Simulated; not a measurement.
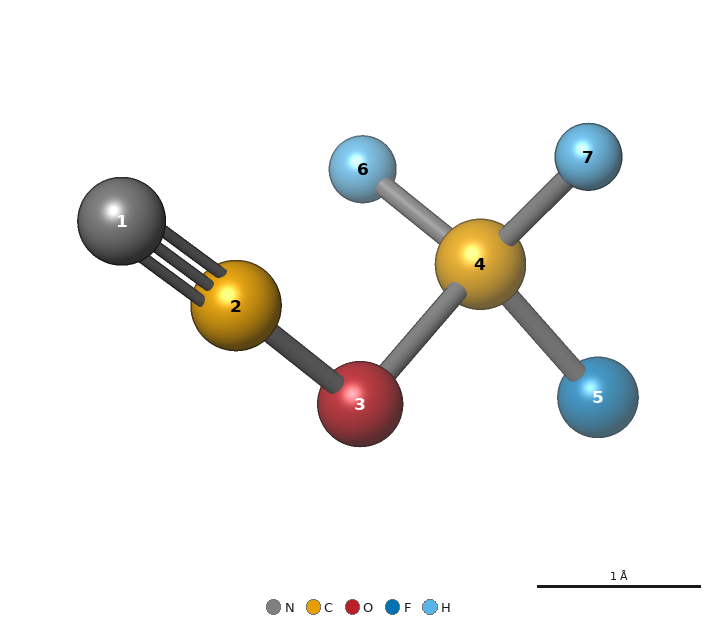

Orthographic view. Depth is shown by fading: the farther an atom, the more it takes the colour of the background. Computed geometry: PBE-D4/def2-SVP optimisation. No frequency run is at hand to confirm it as a minimum.

Write a MOL file (V2000) with the atoms in numerical order, bonds sorted by atom number with the orders drawn, and coordinates in the frame of the picture: x right, y up, z towards the viewer, origin at the mean position.

```
C2H2FNO
                    3D

  7  6  0  0  0  0  0  0  0  0999 V2000
   -1.6700    0.3300    1.9100 N   0  0  0  0  0  0  0  0  0  0  0  0
   -0.9600   -0.1900    1.1300 C   0  0  0  0  0  0  0  0  0  0  0  0
   -0.2000   -0.8000    0.2700 O   0  0  0  0  0  0  0  0  0  0  0  0
    0.5400    0.0600   -0.6300 C   0  0  0  0  0  0  0  0  0  0  0  0
    1.2600   -0.7600   -1.4100 F   0  0  0  0  0  0  0  0  0  0  0  0
   -0.1800    0.6500   -1.2400 H   0  0  0  0  0  0  0  0  0  0  0  0
    1.2100    0.7200   -0.0300 H   0  0  0  0  0  0  0  0  0  0  0  0
  1  2  3  0
  2  3  1  0
  3  4  1  0
  4  5  1  0
  4  6  1  0
  4  7  1  0
M  END
```

A run of the calculation behind this (7 atoms in its input) took 9.5 s (wall time) on 2 threads of Arm Neoverse V2. Command: `dft run in.yaml --threads 2 --pin off --events-out ev --progress --plain --max-ram 4352MiB`. The host was shared with other jobs. The program was a development build.
